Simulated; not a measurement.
Input

```
crystal:
  periodic: [false, false, false]
  atoms:
    - { symbol: B, position_ang: [-0.0213, 2.0028, 1.0196] }
    - { symbol: Al, position_ang: [-0.268, 0.0253, 1.3841] }
    - { symbol: Cl, position_ang: [-0.7226, -0.6812, 3.42] }
    - { symbol: B, position_ang: [0.0146, -1.3154, -0.1643] }
    - { symbol: C, position_ang: [0.0065, -2.87687, 0.08622] }
    - { symbol: H, position_ang: [-0.1859, 2.8429, 1.8861] }
    - { symbol: H, position_ang: [0.1845, 2.4234, -0.0855] }
    - { symbol: H, position_ang: [0.3162, -0.89924, -1.22476] }
    - { symbol: H, position_ang: [-1.03238, -3.08877, 0.46197] }
    - { symbol: H, position_ang: [0.73538, -3.12811, 0.87454] }
    - { symbol: H, position_ang: [0.23132, -3.38158, -0.84068] }
basis:
  gaussian: { orbitals: "6-31G" }
hamiltonian:
  xc: pbe
  dispersion: d4
relax:
  f_tol: 0.015
  max_steps: 40
output:
  orbitals: {}
```

Launched as:

```sh
dft run input.yaml --threads 1 --pin off --max-ram 2048MiB --backend cpu --events-out ev --progress --plain --runs-dir out
```

The fields are those of the relaxed geometry.

These are results of RKS PBE-D4/6-31G, not measurements.

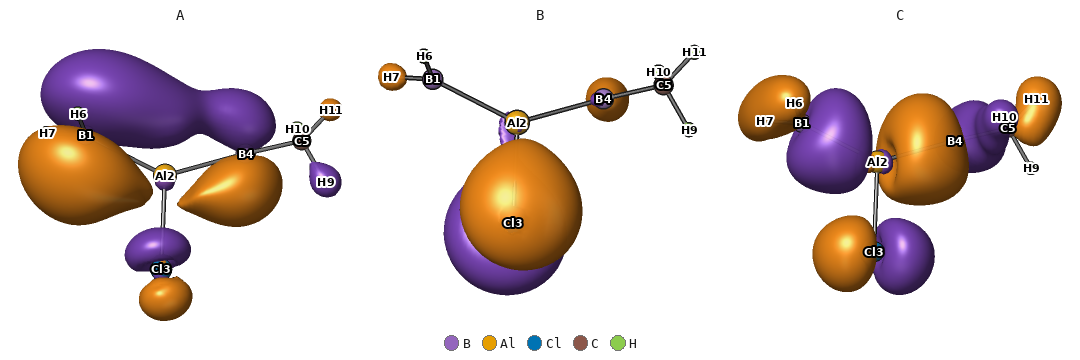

CH₆AlB₂Cl (SMILES [BH2][Al]([Cl])[BH]C). Three frontier orbitals at ±0.08 Å⁻³ᐟ² (orange and purple are the two phases), in no order.

Question: Order the three orbitals by energy and name them.

Answer: B is the HOMO−1 (−7.20 eV). It lies mainly on Cl3 (about 85 %); largely a lone pair of Cl3. C is the HOMO (−5.83 eV). It lies mainly on B4 (about 25 %), Al2 (about 20 %), B1 (about 20 %) and Cl3 (about 20 %). A is the LUMO (−3.56 eV). By Hirshfeld shares it lies mainly on B1 (about 50 %), Al2 (about 20 %), B4 (about 10 %) and Cl3 (about 5 %).

Question: What is the HOMO–LUMO gap?

Answer: 2.27 eV between the orbital energies.

The PBE-D4/6-31G relaxation behind this (11 atoms in its input) needed 2.1 min on one thread of Arm Neoverse V2. The host was shared with other jobs. The program was a development build.
